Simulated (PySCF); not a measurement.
NMR shielding calculation of C4H5AlS

C4H5AlS, computed with GIAO PBE0/pcSseg-1 NMR shielding, non-relativistic, gas phase (PySCF 2.14.0).

The geometry comes from this level: GFN2-xTB, MD frame at 1000 fs, 300 K. It belongs to a series of runs on one base structure; here: MD frame at 1000 fs, 300 K. Figures and captions count atoms from 1; the log counts them from 0 in places.

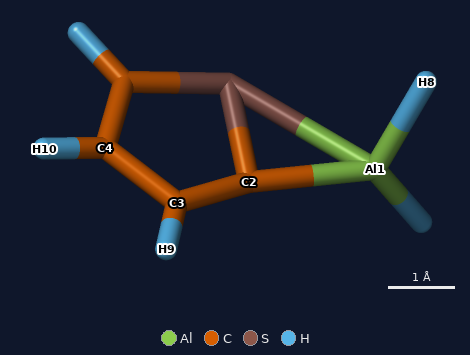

The input geometry (stick view, seen at a tilt; atoms are numbered from 1 in the order of the input). Sticks mark near contacts. Bond lengths as drawn: Al–C 1.97 Å, Al–H 1.58 to 1.68 Å, Al–S 2.69 Å, C–C 1.34 to 1.42 Å, C–H 1.07 to 1.09 Å and C–S 1.72 to 1.84 Å.

### Input file
```
{"job": {"kind": "nmr", "xc": "PBE0", "basis": "pcSseg-1", "pop": false}, "charge": 0, "multiplicity": 1}
Al     2.268400    -0.913400     0.141900
C      0.367700    -1.096800    -0.332800
C     -0.941600    -1.436200    -0.084600
C     -1.851800    -0.559800    -0.729700
C     -1.269800     0.492700    -1.326300
S      0.451900     0.471200    -1.284100
H      3.372100    -1.677000    -0.685300
H      2.747900     0.380600     1.096100
H     -1.386800    -2.189400     0.523500
H     -2.928700    -0.585100    -0.595700
H     -1.805900     1.270500    -1.827700
```

The first line tells a small driver script what to run in PySCF; the rest is the geometry in Å.

Machine: 1 CPU thread, shared host.

Run as:
```bash
OMP_NUM_THREADS=1 python <driver script> task.json out
```

### Output
```
coarse grid: 10696 points
cycle   1  E = -795.4359561350  dE =  8.256e-01  |g| = 3.485e-01  |ddm| = 3.311e+00
cycle   2  E = -795.4027647359  dE =  3.319e-02  |g| = 4.873e-01  |ddm| = 8.684e-01
cycle   3  E = -795.4674675763  dE = -6.470e-02  |g| = 9.042e-02  |ddm| = 6.093e-01
cycle   4  E = -795.4696910836  dE = -2.224e-03  |g| = 3.582e-02  |ddm| = 1.454e-01
cycle   5  E = -795.4700059391  dE = -3.149e-04  |g| = 1.232e-02  |ddm| = 4.614e-02
cycle   6  E = -795.4700429770  dE = -3.704e-05  |g| = 4.499e-03  |ddm| = 1.640e-02
cycle   7  E = -795.4700478376  dE = -4.861e-06  |g| = 1.466e-03  |ddm| = 5.370e-03
final grid: 95328 points
cycle   8  E = -795.5080976917  dE = -7.451e-06  |g| = 8.946e-03  |ddm| = 2.502e-02
cycle   9  E = -795.5080585896  dE =  3.910e-05  |g| = 1.477e-02  |ddm| = 2.303e-02
cycle  10  E = -795.5081179561  dE = -5.937e-05  |g| = 1.680e-03  |ddm| = 1.618e-02
cycle  11  E = -795.5081187151  dE = -7.590e-07  |g| = 4.113e-04  |ddm| = 1.933e-03
cycle  12  E = -795.5081187614  dE = -4.633e-08  |g| = 6.971e-05  |ddm| = 5.419e-04
cycle  13  E = -795.5081187622  dE = -7.540e-10  |g| = 5.030e-05  |ddm| = 1.349e-04
cycle  14  E = -795.5081187628  dE = -6.692e-10  |g| = 8.590e-06  |ddm| = 4.984e-05
```

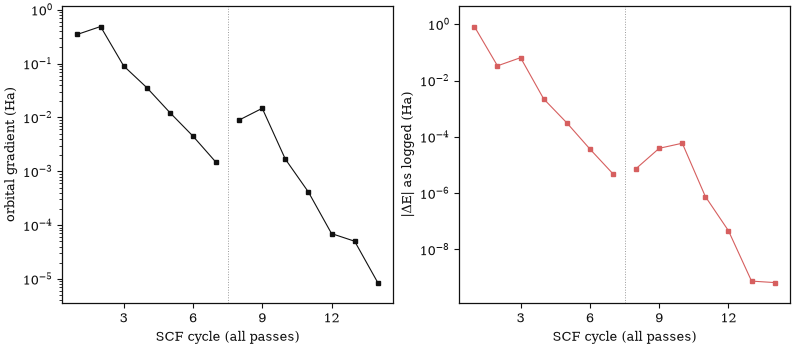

Convergence of the self-consistent field: orbital gradient and size of the energy change against the SCF cycle. The dotted line marks the change from a coarse to the final integration grid. The first 7 cycles use a coarse grid, the final grid takes over at cycle 8, and the field converges after 14 cycles in all.

```
converged SCF energy = -795.5081187628

GIAO shielding tensors (ppm)
atom      isotropic    diamagn.    paramagn.     s11        s22        s33       span
  0 Al     335.496     793.650    -458.154    259.905    336.566    410.016    150.111
  1 C       13.394     258.951    -245.556    -54.186    -26.118    120.487    174.674
  2 C       44.718     251.172    -206.454    -43.118     30.439    146.833    189.951
  3 C       48.967     257.373    -208.406    -35.551     46.454    135.999    171.551
  4 C       44.307     259.289    -214.982    -54.069     42.784    144.207    198.276
  5 S      252.669    1058.606    -805.937    -33.401    312.922    478.487    511.888
  6 H       25.758      27.607      -1.849     23.177     23.891     30.208      7.031
  7 H       25.059      27.196      -2.137     22.053     24.065     29.059      7.006
  8 H       23.759      30.677      -6.918     21.020     24.797     25.461      4.440
  9 H       24.277      30.531      -6.254     21.174     24.359     27.297      6.124
 10 H       24.041      30.966      -6.925     20.784     24.510     26.831      6.047
```

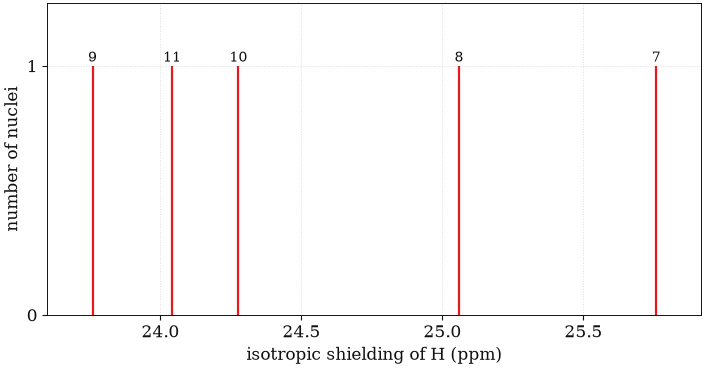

Isotropic shieldings of the hydrogen nuclei in this fixed geometry, labelled by atom number; shielding grows to the right, so chemical shift grows to the left. The least shielded is H9 (23.8 ppm), the most shielded H7 (25.8 ppm).

### Key numbers

| quantity | value |
| --- | --- |
| outcome | converged |
| total energy | −795.508119 hartree |
| HOMO | −6.95 eV |
| LUMO | −1.68 eV |
| dipole moment | 1.83 D |
| isotropic shielding, Al | 335.5 ppm |
| isotropic shielding, C | 13.4 to 49.0 ppm |
| isotropic shielding, S | 252.7 ppm |
| isotropic shielding, H | 23.8 to 25.8 ppm |
| wall time | 29 s |
| peak memory | 0.72 GiB |

Hardware: one thread of Intel Xeon at 2.5 GHz. The machine was shared with other jobs.
